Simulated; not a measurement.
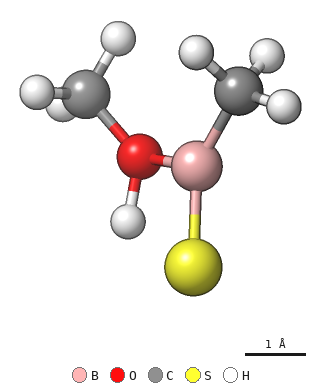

Starting structure of C$_{2}$H$_{7}$BOS. Style: ball-and-stick. Shown from a free direction.

The reaction that was planned forms O2–H5 and breaks B1–O2, S4–H5 (atoms numbered from 1 in input order).

Computed with RKS PBE0-D4/def2-SVP.

Input
```yaml
crystal:
  periodic: [false, false, false]
  atoms:
    - {symbol: B, position_ang: [-0.409500, 0.012600, 0.982000]}
    - {symbol: O, position_ang: [0.025700, 1.008400, -0.072300]}
    - {symbol: C, position_ang: [0.803100, 0.839400, -1.259300]}
    - {symbol: S, position_ang: [-0.390100, 1.016100, 2.374100]}
    - {symbol: H, position_ang: [0.166800, 1.740200, 0.760000]}
    - {symbol: C, position_ang: [-0.732400, -1.468900, 0.559600]}
    - {symbol: H, position_ang: [0.749000, 1.756700, -1.844400]}
    - {symbol: H, position_ang: [0.377600, 0.014600, -1.828800]}
    - {symbol: H, position_ang: [1.843400, 0.615700, -1.012800]}
    - {symbol: H, position_ang: [-1.437900, -1.500400, -0.270000]}
    - {symbol: H, position_ang: [-1.161800, -2.040800, 1.377200]}
    - {symbol: H, position_ang: [0.166100, -1.993500, 0.234700]}
basis:
  gaussian: {orbitals: def2-SVP}
hamiltonian: {xc: pbe0, dispersion: d4}
relax: {f_tol: 0.04, max_steps: 150, escape_saddle: false, constraints: [{distance: [1, 4]}, {distance: [0, 1]}, {distance: [3, 4]}]}
```

Run as
```bash
dft run in.yaml --threads 8 --pin off --events-out ev --progress --plain --max-ram 19148MiB
```

Predict the outcome.

Answer. After 6 geometry steps the energy has fallen by 1.52 kcal/mol. The largest force component left free by the constraints goes from 0.7 to 0.014 eV/Å. The atom that moves furthest after the best rigid fit is H9 (0.21 Å). By element the largest moves are H 0.21 Å, S 0.19 Å, O 0.18 Å, C 0.06 Å, B 0.04 Å. Near-neighbour distances that change, for instance: B1–S4 1.716 → 1.730 Å, B1–C6 1.574 → 1.561 Å, C3–H7 1.089 → 1.097 Å. Bond angles that change, for instance: B1–O2–C3 131.1° → 124.0°, C3–O2–H5 128.9° → 122.3°, B1–O2–H5 87.0° → 82.7°. The run took 7 s on 8 threads of Arm Neoverse V2 (shared host).

The structure at the end:

```xyz
12

B    -0.4133    0.0365    0.9534
O    -0.1370    1.0341   -0.1516
C     0.7906    0.8139   -1.2116
S    -0.2076    0.9799    2.3885
H     0.0906    1.7087    0.7093
C    -0.7377   -1.4298    0.5274
H     0.7815    1.6935   -1.8676
H     0.4641   -0.0680   -1.7778
H     1.8038    0.6482   -0.8129
H    -1.5212   -1.4644   -0.2486
H    -1.0693   -2.0285    1.3860
H     0.1555   -1.9241    0.1055
```

The end point in the same view:

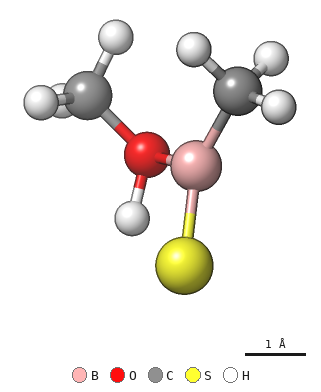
